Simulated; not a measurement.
# Single-point calculation of ErBi (part 1 of 2)

System: ErBi (8 atoms in the cell).
Method: DFT PBE+U, spin-orbit coupling, plane waves, PAW, Ueff = 4 eV on Er f.

The run did not end well. It belongs to a series of runs on one base structure; here: one propagation vector, transverse. Figures and captions count atoms from 1; the log counts them from 0 in places.

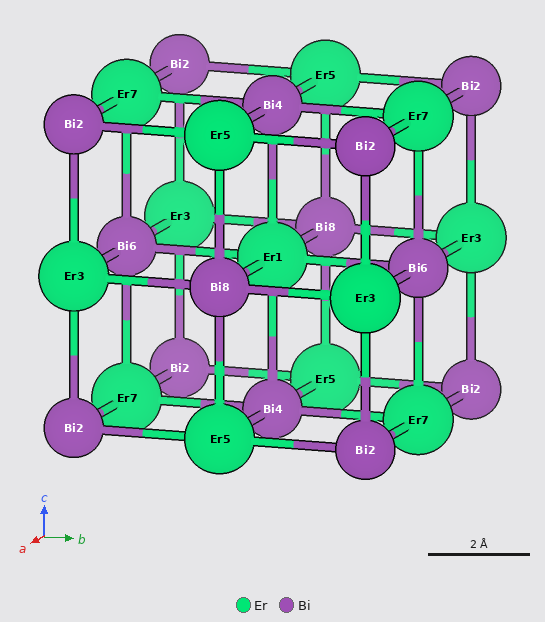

Fig. 1: The input geometry (ball-and-stick view of the cell of the calculation, seen slightly off an axis; atoms are numbered from 1 in the order of the input).

Input
```yaml
crystal:
  lattice:
    - [6.1859968392, 0.0, 0.0]
    - [0.0, 6.1859968392, 0.0]
    - [0.0, 0.0, 6.1859968392]
  atoms:
    - { symbol: Er, position: [0.5, 0.5, 0.5], spin: 3.0, spin_axis: [1.0, 0.0, 0.0] }
    - { symbol: Bi, position: [0.0, 0.0, 0.0] }
    - { symbol: Er, position: [0.0, 0.0, 0.5], spin: 3.0, spin_axis: [1.0, 0.0, 0.0] }
    - { symbol: Bi, position: [0.5, 0.5, 0.0] }
    - { symbol: Er, position: [0.0, 0.5, 0.0], spin: 3.0, spin_axis: [-1.0, 0.0, 0.0] }
    - { symbol: Bi, position: [0.5, 0.0, 0.5] }
    - { symbol: Er, position: [0.5, 0.0, 0.0], spin: 3.0, spin_axis: [-1.0, 0.0, 0.0] }
    - { symbol: Bi, position: [0.0, 0.5, 0.5] }
basis:
  ecutwfc: 420
  ecutrho_ratio: 4
kpoints:
  mp_grid: { grid: [4, 4, 4] }
hamiltonian:
  xc: pbe
  hubbard: { sites: [{ species: Er, l: f, u_eff: 4.0 }] }
scf:
  occupations: { method: gaussian, width: 0.05 }
  lower_state_search: "off"
output:
  forces: true
  stress: true
  eigenvalues: true
  populations: true
  hubbard: { sites: [{ species: Er, l: f }] }
magnetization:
  noncollinear: true
  spin_orbit: true
```

Command:
```bash
dft run input.yaml --threads 8 --pin off --max-ram 15360MiB --backend cpu --events-out ev --progress --plain --runs-dir out
```

The program's output
```
Warning: output.stress: scf.convergence.dr2_threshold = 1e-7 eV (the SCF's general default) is looser than the 8e-10 eV advised for a printed stress (1e-10 eV for each atom of the cell: 8). What an SCF threshold leaves in a stress goes as its square root, and in the free energy as the threshold itself, and one threshold admits the most on a small cell: of the crystals measured, under no hybrid functional and no lock of the moments, on runs that ended without the residual-converged pass, on stresses that held no estimate of that error, the worst erred by over 100 MPa in a component at 1e-7 eV an atom and by under 5 at 1e-10. Set scf.convergence.dr2_threshold to 8e-10 eV or tighter. The threshold is an SCF's pass mark: one that does not reach it within its budget of iterations ends unconverged, or closes short of it on a stop that the run arms, and scf.convergence.dr2_threshold's page says what that costs each kind of run
Er: projections on atomic orbitals take those of the free atom [Kr 4d10] 4f12 5s2 5p6 5d0 6s2, of charge +0.00 (hamiltonian.pseudopotentials.projection_atoms); the dataset's partial waves leave at most 2.3e-4 of an orbital's norm unspanned inside its sphere
Bi: projections on atomic orbitals take those of the free atom [Xe 4f14] 5d10 6s2 6p3, of charge +0.00 (hamiltonian.pseudopotentials.projection_atoms); the dataset's partial waves leave at most 2.9e-6 of an orbital's norm unspanned inside its sphere
Engine: dft, aarch64-unknown-linux-gnu
Pseudopotentials: kind: paw_fr
Pseudopotential: Er, paw_fr, valence charge 22, recommended cutoff 420 eV (normal), Er.paw#standard-fr
Pseudopotential: Bi, paw_fr, valence charge 15, recommended cutoff 420 eV (normal), Bi.paw#standard-fr
Functional definition: PBE
  parameter kappa = 0.804
  parameter beta = 0.06672455060314922
  exchange = pbe_x(kappa = kappa, mu = beta*pi^2/3)
  correlation = pbe_c(beta = beta)
Crystal: 8 atoms, lattice volume = 236.717 Å³
Basis set: ecut = 420 eV, 4625 PW (Γ), exchange–correlation on 90×90×90 points (8 copies of the dense FFT grid, shifted against one another)
Bands: 178, of which v1, the nominal top of the filled ones, is band 148 counted from 1 (147 counted from 0)
Symmetry: 16 space group operations + 16 with time reversal
Magnetic group: BNS 64.480 (UNI 578), of the structure as read, at distance tolerance 6.2e-5 Å
k-points: 27 of 64
Projection manifold: j_resolved (fully-relativistic pseudo-atomic orbitals)
Non-local potential: Er, projectors of the file, l = 0: 3, l = 1: 4, l = 2: 4, l = 3: 6
Non-local potential: Bi, projectors of the file, l = 0: 2, l = 1: 4, l = 2: 4, l = 3: 4
PAW form: soft (Blöchl's): semilocal exchange-correlation on the pseudo side does not see the compensation charge
PAW one-centre angular grid: Er, 590 points (default); XC on 64 Gauss nodes
PAW one-centre angular grid: Bi, 590 points (default); XC on 96 Gauss nodes
Initial density: superposition of atomic densities (chi_scale 0.1, normalization cell, long waves kept (reshape's long-wave potential 0.00 eV rms))
Starting moments: Σ|m| = 12 μB on 4 of 8 sites
Initial wavefunctions: pseudopotential atomic-orbital guess
Functional: x = pbe(κ = 0.804, μ = 0.2195149727645171), c = pbe(β = 0.06672455060314922)
```

Run time: the PBE+U single point with spin-orbit coupling behind this (8 atoms in its input) was stopped at its time limit after 6.9 min of wall time on 8 threads of Arm Neoverse V1, with a peak memory of 7.5 GiB. The host was shared, so the time is rough. The program was a development build.
